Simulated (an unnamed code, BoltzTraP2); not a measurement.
# Strain and the band edges of NaAgH2 (invented, CuAu-ordered zincblende type)

Aim: how do the band edges of NaAgH2 (invented, CuAu-ordered zincblende type) move and split under small strains? The cell was relaxed beforehand at this level; its volume lies 0.5 % over that of the starting entry.

Calculated with the unnamed code; DFT PBEsol, scalar-relativistic, plane waves, PAW.

## 1. Set-up

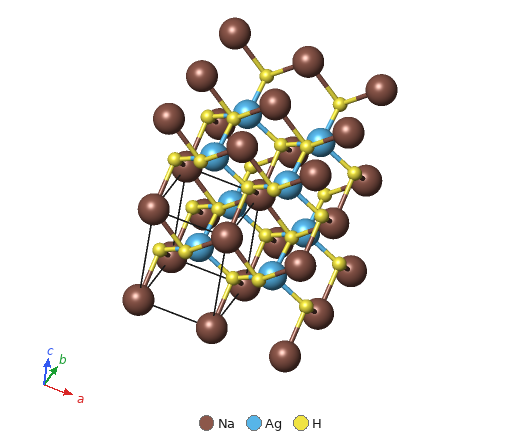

The starting structure, seen from a free direction (sodium brown, silver blue, hydrogen yellow). 2×2×2 cells are drawn. Some periodic images of atoms are drawn too.

## 2. Tight relaxation

The runs that follow take small differences, which need a base closer to rest than an ordinary relaxation gives.

input.yaml reads:

```yaml
crystal:
  lattice:
    - [3.3050109462, 0.0, 0.0]
    - [0.0, 3.3050109462, 0.0]
    - [0.0, 0.0, 4.7559048772]
  atoms:
    - { symbol: Na, position: [0.0, 0.0, 0.0] }
    - { symbol: Ag, position: [0.5, 0.5, 0.5] }
    - { symbol: H, position: [0.0, 0.5, 0.3146490132] }
    - { symbol: H, position: [0.5, 0.0, 0.6853509868] }
kpoints:
  mp_grid: { grid: [8, 8, 6] }
hamiltonian:
  xc: pbesol
scf:
  occupations: { method: fixed }
output:
  forces: true
  stress: true
  eigenvalues: true
relax:
  adjacent_minimum: "off"
  f_tol: 0.001
  max_steps: 60
  cell: { stress_tol: 0.01 }
```

Started as:

```sh
$ dft run input.yaml --threads 2 --pin off --max-ram 5120MiB --backend cpu --events-out ev --progress --plain --runs-dir out
```

Numbers of over 12 decimals in the logs are rounded to 6 here.

Output:

```text
Engine: dft, aarch64-unknown-linux-gnu
Pseudopotentials: kind: paw
Pseudopotential: Na, paw, valence charge 9, recommended cutoff 420 eV (normal), Na.paw
Pseudopotential: Ag, paw, valence charge 19, recommended cutoff 420 eV (normal), Ag.paw
Pseudopotential: H, paw, valence charge 1, recommended cutoff 420 eV (normal), H.paw
Functional definition: PBEsol
  exchange = pbesol_x
[...]
F+E_penalty+E_count = -9029.46998347 eV   max|allowed force component| = 8.780e-5 eV/Å   (the final SCF, on the basis selected at the relaxed cell)
  cell:  # Å, volume = 51.9742 Å³
    - [3.308223, 0.0, 0]
    - [0.0, 3.308223, 0.0]
    - [0, 0.0, 4.748959]
  atoms:
    - { symbol: Na, position: [0, 0.0, 0.0] }
    - { symbol: Ag, position: [0.5, 0.5, 0.5] }
    - { symbol: H, position: [0, 0.5, 0.314671] }
    - { symbol: H, position: [0.5, 0.0, 0.685329] }
[key lines of the parts left out:]
SCF converged after 5 iterations
Free energy (F): -9029.469983 eV
Fermi energy:    6.528898 eV
P = ⅓ Tr σ = -0.0004 GPa (-0.004 kbar)
```

Wall time 12 s (2 threads of Arm Neoverse V2, shared host); peak memory 0.37 GiB.

Step by step:

| step | energy less that of the first step (eV) | largest force component (eV/Å) | pressure (GPa) | volume (Å³) |
| --- | --- | --- | --- | --- |
| 1 | 0.0000 | 0.0037 | 0.03 | 51.95 |
| 2 | 0.0000 | 0.0010 | 0.00 | 51.97 |
| 3 | 0.0000 | 0.0009 | 0.00 | 51.97 |
| 4 | 0.0000 | 0.0001 | 0.00 | 51.97 |
| 5* | 0.0000 | 0.0001 | 0.00 | 51.97 |

Relaxation steps marked * repeat the geometry before them on a plane-wave basis chosen anew for their cell, so energy and pressure can jump there.

Forces are held to the 8 operations that the run works with; a distortion that breaks them can't arise in this run.

| conventional cell, symmetrised | before | after | change |
| --- | --- | --- | --- |
| a (Å) | 3.305 | 3.308 | +0.1 % |
| b (Å) | 3.305 | 3.308 | +0.1 % |
| c (Å) | 4.756 | 4.749 | -0.1 % |
| volume (Å³/atom) | 12.99 | 12.99 | +0.0 % |

Final coordinates:

```xyz
4
Lattice="3.3082 0.0000 0.0000 0.0000 3.3082 0.0000 0.0000 0.0000 4.7490" Properties=species:S:1:pos:R:3 pbc="T T T"
Na    0.0000    0.0000    0.0000
Ag    1.6541    1.6541    2.3745
H     0.0000    1.6541    1.4944
H     1.6541    0.0000    3.2546
```

This step gave:

```
free energy                         : -9029.4700 eV
pressure                            : -4.48e-4 GPa
energy per atom                     : -2257.3675 eV
volume per atom                     : 12.99 Å³
VBM k                               : 0.25, 0.25, 0
CBM k                               : 0, -0.5, -0.5
gap on the ground-state mesh        : 0.6436 eV
direct gap on the ground-state mesh : 2.490 eV
```

## 3. Curvature at the band edges

Central differences along 13 directions give the curvature at each extremum. Two step lengths are used, which the caption names.

input.yaml reads:

```yaml
crystal:
  lattice:
    - [3.3082228883, 0.0, 0.0]
    - [0.0, 3.3082228883, 0.0]
    - [0.0, 0.0, 4.7489589068]
  atoms:
    - { symbol: Na, position: [0.0, 0.0, 0.0] }
    - { symbol: Ag, position: [0.5, 0.5, 0.5] }
    - { symbol: H, position: [0.0, 0.5, 0.3146705258] }
    - { symbol: H, position: [0.5, 0.0, 0.6853294742] }
kpoints:
  mp_grid: { grid: [8, 8, 6] }
hamiltonian:
  xc: pbesol
scf:
  occupations: { method: gaussian, width: 0.01 }
  n_extra_bands: 10
output:
  eigenvalues: true
  eigenstates:
    kpoints:
      - [0.0, -0.5, -0.5]
      - [0.00421216, -0.5, -0.5]
      - [0.0, -0.49578784, -0.5]
      - [0.0, -0.5, -0.493953438]
      - [0.002978447, -0.497021553, -0.5]
      - [0.002978447, -0.502978447, -0.5]
      - [0.002978447, -0.5, -0.495724435]
      - [0.002978447, -0.5, -0.504275565]
      [... 98 more points cut here ...]
checkpoint:
  read: start.run
  write: ck
  compress: false
  write_wavefunctions: false
  write_every: 100000
```

Output:

```text
Warning: checkpoint.read: basis.xc_grid differs: saved 2, current 1 (points along each axis for each point of the dense box; where the key is left out runs that use forces, runs that use the stress, dielectric runs by a finite field, finite-displacement phonons, runs of phonons.displacement_patterns under a GGA or a meta-GGA, phonons by method: dfpt, dielectric runs by the response, runs on support functions, runs on [...]
[...]
--- Band table (eV; the first three rows and the last of 60) ---
  k-point 0: bands = [... 11 lower, 2.7689, 2.7689, 3.1494, 5.5769, 10.3199, 14.1263, 14.4392, 15.0418, ... 6 higher]
  k-point 1: bands = [... 11 lower, 2.7651, 2.7651, 3.1496, 5.0421, 10.8984, 13.7376, 14.9781, 15.1832, ... 6 higher]
  k-point 2: bands = [... 11 lower, 2.7575, 2.7575, 3.1501, 4.0837, 11.8422, 13.2440, 15.5260, 15.5260, ... 6 higher]
  k-point 59: bands = [... 11 lower, 2.9257, 3.3218, 5.4206, 5.4206, 9.9771, 10.2064, 11.8224, 11.8224, ... 6 higher]
[key lines of the parts left out:]
SCF converged after 2 iterations
Free energy (F): -9029.469969 eV
Fermi energy:    6.850754 eV
```

Wall time 6.4 s (2 threads); peak memory 0.35 GiB; 13 s of CPU time.

This step gave:

```
gap                             : 0.6429 eV
least direct gap at the extrema : 2.508 eV
```

Principal masses from central differences at 0.008 and 0.03 1/Å; none where several bands meet, where no mass tensor could be fitted or where the gap at the point is too small for a parabola. Band extrema:

| band | point | k1 | k2 | k3 | valleys in the zone | degeneracy | E - E_VBM (eV) | direct gap there (eV) | m1 (m_e) | m2 (m_e) | m3 (m_e) | DOS mass of one valley (m_e) | conductivity mass (m_e) | non-parabolicity (1/eV) |
| --- | --- | --- | --- | --- | --- | --- | --- | --- | --- | --- | --- | --- | --- | --- |
| conduction | R | 0 | -0.5 | -0.5 | 2 | 1 | 0.6429 | 2.508 | 0.43 | 0.613 | 0.85 | 0.607 | 0.584 | - |
| valence | Γ-M 0.49 | 0.2464 | 0.2464 | 0 | 4 | 1 | 0 | 4.233 | 0.531 | 0.59 | 0.849 | 0.643 | 0.631 | - |

The refined gap is 0.643 eV, within a few meV of the value on the ground-state mesh.

## 4. Strained cell: uniform, +0.5 %

Uniform scaling of the cell gives the volume potentials and the stiffness against it.

The cell differs from the one that the last finished run ended in (a 3.308 → 3.325 Å, b 3.308 → 3.325 Å, c 4.749 → 4.773 Å).

input.yaml reads:

```yaml
crystal:
  lattice:
    - [3.3247640028, 0.0, 0.0]
    - [0.0, 3.3247640028, 0.0]
    - [0.0, 0.0, 4.7727037013]
  atoms:
    - { symbol: Na, position: [0.0, 0.0, 0.0] }
    - { symbol: Ag, position: [0.5, 0.5, 0.5] }
    - { symbol: H, position: [0.0, 0.5, 0.3146705258] }
    - { symbol: H, position: [0.5, 0.0, 0.6853294742] }
kpoints:
  mp_grid: { grid: [6, 6, 6] }
hamiltonian:
  xc: pbesol
scf:
  occupations: { method: gaussian, width: 0.01 }
  n_extra_bands: 7
output:
  forces: true
  stress: true
  eigenvalues: true
  eigenstates:
    kpoints:
      - [0.0, 0.5, 0.5]
      - [0.5, 0.0, 0.5]
      - [-0.246411097, -0.246411097, 0.0]
      - [-0.246411097, 0.246411097, 0.0]
  write_potential: true
  volumetric_format: npy
relax:
  adjacent_minimum: "off"
  f_tol: 0.002
  max_steps: 30
```

Output:

```text
[...]
--- Relaxed structure (2 steps of the walk, 2 accepted, 0 SCFs on fresh bases) ---
  F+E_penalty+E_count = -9029.46975457 eV   max|allowed force component| = 1.460e-3 eV/Å
  atoms:
    - { symbol: Na, position: [0, 0.0, 0] }
    - { symbol: Ag, position: [0.500000, 0.500000, 0.500000] }
    - { symbol: H, position: [0, 0.500000, 0.315989] }
    - { symbol: H, position: [0.500000, 0.0, 0.684011] }
[key lines of the parts left out:]
SCF converged after 6 iterations
Free energy (F): -9029.469755 eV
Fermi energy:    6.566193 eV
P = ⅓ Tr σ = -0.6003 GPa (-6.003 kbar)
```

Wall time 4.2 s (2 threads); peak memory 0.34 GiB; 8.1 s of CPU time.

Step by step:

| step | energy less that of the first step (eV) | largest force component (eV/Å) |
| --- | --- | --- |
| 1 | 0.0000 | 0.0183 |
| 2 | -0.0001 | 0.0015 |

Forces are held to the 8 operations that the run works with; a distortion that breaks them can't arise in this run.

The relaxed structure:

```xyz
4
Lattice="3.3248 0.0000 0.0000 0.0000 3.3248 0.0000 0.0000 0.0000 4.7727" Properties=species:S:1:pos:R:3 pbc="T T T"
Na    0.0000    0.0000    0.0000
Ag    1.6624    1.6624    2.3864
H     0.0000    1.6624    1.5081
H     1.6624    0.0000    3.2646
```

A gap read on the k-mesh alone can miss the band edges.

From the run's Fermi level; bands 1 to 15 are filled. Levels at the listed points:

| k1 | k2 | k3 | band 13 (eV) | band 14 (eV) | band 15 (eV) | band 16 (eV) | band 17 (eV) | band 18 (eV) |
| --- | --- | --- | --- | --- | --- | --- | --- | --- |
| 0 | 0.5 | 0.5 | -3.897 | -2.26 | -2.06 | 0.457 | 2.743 | 9.154 |
| 0.5 | 0 | 0.5 | -3.897 | -2.26 | -2.06 | 0.457 | 2.743 | 9.154 |
| -0.2464 | -0.2464 | 0 | -4.103 | -3.807 | -0.2059 | 4.011 | 4.494 | 5.156 |
| -0.2464 | 0.2464 | 0 | -4.103 | -3.807 | -0.2059 | 4.011 | 4.494 | 5.156 |

The pressure is -0.60 GPa.

## 5. Strained cell: uniform, -0.5 %

The opposite sign, so that central differences cancel the even orders.

The cell differs from the one that the last finished run ended in (a 3.325 → 3.292 Å, b 3.325 → 3.292 Å, c 4.773 → 4.725 Å).

Edit input.yaml of step 4 so:

```diff
@@ -2,5 +2,5 @@
   lattice:
-    - [3.3247640028, 0.0, 0.0]
-    - [0.0, 3.3247640028, 0.0]
-    - [0.0, 0.0, 4.7727037013]
+    - [3.2916817739, 0.0, 0.0]
+    - [0.0, 3.2916817739, 0.0]
+    - [0.0, 0.0, 4.7252141122]
   atoms:
```

Output:

```text
[...]
Crystal: 4 atoms, lattice volume = 51.198 Å³
Basis set: ecut = 420 eV, 1007 PW (Γ), exchange–correlation on 48×48×64 points (8 copies of the dense FFT grid, shifted against one another)
Bands: 22, of which v1, the nominal top of the filled ones, is band 15 counted from 1 (14 counted from 0)
Symmetry: 8 space group operations
[...]
k-point 39: bands = [... 11 lower, 3.0660, 3.4753, 5.5864, 5.5864, 10.2115, 10.3695, 12.0168, 12.0168, ... 3 higher]
--- Relaxed structure (3 steps of the walk, 3 accepted, 0 SCFs on fresh bases) ---
  F+E_penalty+E_count = -9029.46997718 eV   max|allowed force component| = 2.949e-5 eV/Å
  atoms:
    - { symbol: Na, position: [0, 0.0, 0] }
    - { symbol: Ag, position: [0.5, 0.5, 0.5] }
    - { symbol: H, position: [0, 0.5, 0.312670] }
    - { symbol: H, position: [0.5, 0.0, 0.687330] }
[key lines of the parts left out:]
SCF converged after 4 iterations
Free energy (F): -9029.469977 eV
Fermi energy:    6.866486 eV
P = ⅓ Tr σ = 0.5836 GPa (5.836 kbar)
```

Elapsed: 5.5 s, on 2 threads; peak memory 0.35 GiB; 11 s of CPU time.

The steps of the relaxation:

| step | energy less that of the first step (eV) | largest force component (eV/Å) |
| --- | --- | --- |
| 1 | 0.0000 | 0.0319 |
| 2 | -0.0003 | 0.0024 |
| 3 | -0.0003 | 0.0000 |

The run keeps the 8 symmetry operations that it works with, so distortions that break them were not tested.

Final coordinates:

```cif
data_structure
_symmetry_space_group_name_H-M 'P 1'
_symmetry_Int_Tables_number 1
_cell_length_a 3.2917
_cell_length_b 3.2917
_cell_length_c 4.7252
_cell_angle_alpha 90.000
_cell_angle_beta 90.000
_cell_angle_gamma 90.000
_cell_volume 51.20
loop_
_atom_site_label
_atom_site_type_symbol
_atom_site_fract_x
_atom_site_fract_y
_atom_site_fract_z
_atom_site_occupancy
Na1 Na 0.00000 0.00000 0.00000 1
Ag2 Ag 0.50000 0.50000 0.50000 1
H3 H 0.00000 0.50000 0.31267 1
H4 H 0.50000 0.00000 0.68733 1
```

From the run's Fermi level; bands 1 to 15 are filled. Levels at the listed points:

| k1 | k2 | k3 | band 13 (eV) | band 14 (eV) | band 15 (eV) | band 16 (eV) | band 17 (eV) | band 18 (eV) |
| --- | --- | --- | --- | --- | --- | --- | --- | --- |
| 0 | 0.5 | 0.5 | -3.92 | -2.266 | -2.05 | 0.4571 | 2.804 | 9.35 |
| 0.5 | 0 | 0.5 | -3.92 | -2.266 | -2.05 | 0.4571 | 2.804 | 9.35 |
| -0.2464 | -0.2464 | 0 | -4.147 | -3.835 | -0.1757 | 4.086 | 4.612 | 5.327 |
| -0.2464 | 0.2464 | 0 | -4.147 | -3.835 | -0.1757 | 4.086 | 4.612 | 5.327 |

The pressure is 0.58 GPa.

First to last step the energy falls by 0.000 eV; the largest move, 0.009 Å, is that of H3 and 1 other atom alike.

## 6. Strained cell: along x, +0.5 %

A stretch along x gives the potentials and stresses for that axis.

The cell differs from the one that the last finished run ended in (a 3.292 → 3.325 Å, b 3.292 → 3.308 Å, c 4.725 → 4.749 Å).

Edit input.yaml of step 5 so:

```diff
@@ -2,5 +2,5 @@
   lattice:
-    - [3.2916817739, 0.0, 0.0]
-    - [0.0, 3.2916817739, 0.0]
-    - [0.0, 0.0, 4.7252141122]
+    - [3.3247640028, 0.0, 0.0]
+    - [0.0, 3.3082228883, 0.0]
+    - [0.0, 0.0, 4.7489589068]
   atoms:
```

Output:

```text
[...]
Crystal: 4 atoms, lattice volume = 52.234 Å³
Basis set: ecut = 420 eV, 1039 PW (Γ), exchange–correlation on 48×48×64 points (8 copies of the dense FFT grid, shifted against one another)
Bands: 22, of which v1, the nominal top of the filled ones, is band 15 counted from 1 (14 counted from 0)
Symmetry: 4 space group operations
[...]
k-point 63: bands = [... 11 lower, 2.8762, 3.2623, 5.3493, 5.3661, 9.8864, 10.1474, 11.7487, 11.7566, ... 3 higher]
--- Relaxed structure (4 steps of the walk, 4 accepted, 0 SCFs on fresh bases) ---
  F+E_penalty+E_count = -9029.47091192 eV   max|allowed force component| = 5.095e-5 eV/Å
  atoms:
    - { symbol: Na, position: [0.0, 0.0, -0.000535955] }
    - { symbol: Ag, position: [0.5, 0.5, 0.499483] }
    - { symbol: H, position: [0.0, 0.5, 0.315558] }
    - { symbol: H, position: [0.5, 0.0, 0.685495] }
[key lines of the parts left out:]
SCF converged after 4 iterations
Free energy (F): -9029.470912 eV
Fermi energy:    6.658178 eV
P = ⅓ Tr σ = -0.2224 GPa (-2.224 kbar)
```

The job ended after 11 s (2 threads; peak memory 0.38 GiB).

No atom moved by 0.005 Å in the relaxation.

From the run's Fermi level; bands 1 to 15 are filled. Levels at the listed points:

| k1 | k2 | k3 | band 13 (eV) | band 14 (eV) | band 15 (eV) | band 16 (eV) | band 17 (eV) | band 18 (eV) |
| --- | --- | --- | --- | --- | --- | --- | --- | --- |
| 0 | 0.5 | 0.5 | -3.898 | -2.242 | -2.03 | 0.4834 | 2.782 | 9.227 |
| 0.5 | 0 | 0.5 | -3.899 | -2.276 | -2.074 | 0.4407 | 2.763 | 9.238 |
| -0.2464 | -0.2464 | 0 | -4.112 | -3.812 | -0.1885 | 4.042 | 4.54 | 5.223 |
| -0.2464 | 0.2464 | 0 | -4.112 | -3.812 | -0.1885 | 4.042 | 4.54 | 5.223 |

## 7. Strained cell: along x, -0.5 %

The same strain reversed: the difference of the two runs gives the linear term.

The cell differs from the one that the last finished run ended in (a 3.325 → 3.292 Å).

Edit input.yaml of step 6 so:

```diff
@@ -2,3 +2,3 @@
   lattice:
-    - [3.3247640028, 0.0, 0.0]
+    - [3.2916817739, 0.0, 0.0]
     - [0.0, 3.3082228883, 0.0]
```

Output:

```text
[...]
Crystal: 4 atoms, lattice volume = 51.714 Å³
Basis set: ecut = 420 eV, 1023 PW (Γ), exchange–correlation on 48×48×64 points (8 copies of the dense FFT grid, shifted against one another)
Bands: 22, of which v1, the nominal top of the filled ones, is band 15 counted from 1 (14 counted from 0)
Symmetry: 4 space group operations
[...]
k-point 63: bands = [... 11 lower, 2.9728, 3.3772, 5.4746, 5.4915, 10.0676, 10.2665, 11.8831, 11.8917, ... 3 higher]
--- Relaxed structure (4 steps of the walk, 4 accepted, 0 SCFs on fresh bases) ---
  F+E_penalty+E_count = -9029.47115742 eV   max|allowed force component| = 4.518e-4 eV/Å
  atoms:
    - { symbol: Na, position: [0.0, 0.0, 0.000546519] }
    - { symbol: Ag, position: [0.5, 0.5, 0.500524] }
    - { symbol: H, position: [0.0, 0.5, 0.313020] }
    - { symbol: H, position: [0.5, 0.0, 0.685909] }
[key lines of the parts left out:]
SCF converged after 4 iterations
Free energy (F): -9029.471157 eV
Fermi energy:    6.749404 eV
P = ⅓ Tr σ = 0.1670 GPa (1.670 kbar)
```

Run time: 11 s. Hardware: 2 threads; peak memory 0.38 GiB; 22 s of CPU time.

Step by step:

| step | energy less that of the first step (eV) | largest force component (eV/Å) |
| --- | --- | --- |
| 1 | 0.0000 | 0.0290 |
| 2 | -0.0001 | 0.0087 |
| 3 | -0.0002 | 0.0021 |
| 4 | -0.0002 | 0.0005 |

Forces are held to the 4 operations that the run works with; a distortion that breaks them can't arise in this run.

The relaxed structure:

```
Na Ag H
1.0
     3.29168    0.00000    0.00000
     0.00000    3.30822    0.00000
     0.00000    0.00000    4.74896
Na Ag H
1 1 2
Direct
  0.00000 0.00000 0.00055
  0.50000 0.50000 0.50052
  0.00000 0.50000 0.31302
  0.50000 0.00000 0.68591
```

From the run's Fermi level; bands 1 to 15 are filled. Levels at the listed points:

| k1 | k2 | k3 | band 13 (eV) | band 14 (eV) | band 15 (eV) | band 16 (eV) | band 17 (eV) | band 18 (eV) |
| --- | --- | --- | --- | --- | --- | --- | --- | --- |
| 0 | 0.5 | 0.5 | -3.891 | -2.262 | -2.057 | 0.4522 | 2.787 | 9.297 |
| 0.5 | 0 | 0.5 | -3.895 | -2.228 | -2.012 | 0.4957 | 2.805 | 9.288 |
| -0.2464 | -0.2464 | 0 | -4.114 | -3.807 | -0.172 | 4.075 | 4.591 | 5.282 |
| -0.2464 | 0.2464 | 0 | -4.114 | -3.807 | -0.172 | 4.075 | 4.591 | 5.282 |

## 8. Strained cell: along z, +0.5 %

A stretch along z gives the potentials and stresses for that axis.

The cell differs from the one that the last finished run ended in (a 3.292 → 3.308 Å, c 4.749 → 4.773 Å).

Edit input.yaml of step 7 so:

```diff
@@ -2,5 +2,5 @@
   lattice:
-    - [3.2916817739, 0.0, 0.0]
+    - [3.3082228883, 0.0, 0.0]
     - [0.0, 3.3082228883, 0.0]
-    - [0.0, 0.0, 4.7489589068]
+    - [0.0, 0.0, 4.7727037013]
   atoms:
```

Output:

```text
[...]
Crystal: 4 atoms, lattice volume = 52.234 Å³
Basis set: ecut = 420 eV, 1039 PW (Γ), exchange–correlation on 48×48×64 points (8 copies of the dense FFT grid, shifted against one another)
Bands: 22, of which v1, the nominal top of the filled ones, is band 15 counted from 1 (14 counted from 0)
Symmetry: 8 space group operations
[...]
k-point 39: bands = [... 11 lower, 2.8811, 3.2806, 5.3814, 5.3814, 9.9255, 10.1643, 11.7590, 11.7590, ... 3 higher]
--- Relaxed structure (2 steps of the walk, 2 accepted, 0 SCFs on fresh bases) ---
  F+E_penalty+E_count = -9029.47117088 eV   max|allowed force component| = 3.254e-4 eV/Å
  atoms:
    - { symbol: Na, position: [0, 0.0, 0] }
    - { symbol: Ag, position: [0.5, 0.5, 0.500000] }
    - { symbol: H, position: [0, 0.5, 0.314371] }
    - { symbol: H, position: [0.5, 0.0, 0.685629] }
[key lines of the parts left out:]
SCF converged after 5 iterations
Free energy (F): -9029.471171 eV
Fermi energy:    6.654956 eV
P = ⅓ Tr σ = -0.2348 GPa (-2.348 kbar)
```

Run time: 4 s. Hardware: 2 threads; peak memory 0.35 GiB; 7.7 s of CPU time.

From the run's Fermi level; bands 1 to 15 are filled. Levels at the listed points:

| k1 | k2 | k3 | band 13 (eV) | band 14 (eV) | band 15 (eV) | band 16 (eV) | band 17 (eV) | band 18 (eV) |
| --- | --- | --- | --- | --- | --- | --- | --- | --- |
| 0 | 0.5 | 0.5 | -3.888 | -2.244 | -2.041 | 0.4693 | 2.766 | 9.214 |
| 0.5 | 0 | 0.5 | -3.888 | -2.244 | -2.041 | 0.4693 | 2.766 | 9.214 |
| -0.2464 | -0.2464 | 0 | -4.103 | -3.799 | -0.19 | 4.045 | 4.546 | 5.218 |
| -0.2464 | 0.2464 | 0 | -4.103 | -3.799 | -0.19 | 4.045 | 4.546 | 5.218 |

(Part 1 of 2 ends here.)

[Launcher and loader lines and one remark on files are left out of these logs.]

[Logs are printed without paths, hosts, clocks, repeated set-up lines and the standing remarks that a program may print on its own settings, such as how far it seeks lower states.]

[Hosts, paths, dates, database ids (printed as entryN), source tags and the programs' standing remarks are cut or masked in the printed files.]
